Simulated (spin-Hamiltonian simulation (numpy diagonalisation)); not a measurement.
# Magnetic moment of Eu²⁺ against temperature and field

Computed from a spin Hamiltonian for Eu²⁺ in a powder, as isolated centres without exchange between them. Spin S = 7/2; g = 1.9906; D = 158 MHz. χ is taken as moment over field at 0.5 T.

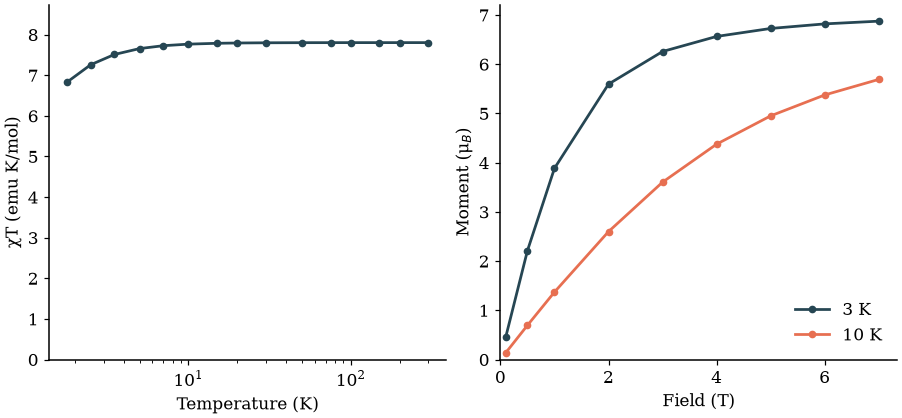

At 300 K χT is 7.804 emu K/mol, an effective moment of 7.90 μ_B. Free spins with S = 7/2 and these g values give the same: N_A μ_B² g² S(S + 1)/3k_B = 7.804. On cooling to 1.8 K it falls by 12 %. The field of 0.5 T used here begins to saturate the spins at such temperatures, which accounts for it. At 3 K and 7 T the moment is 6.88 μ_B, close to the saturation value g S = 6.97 μ_B.
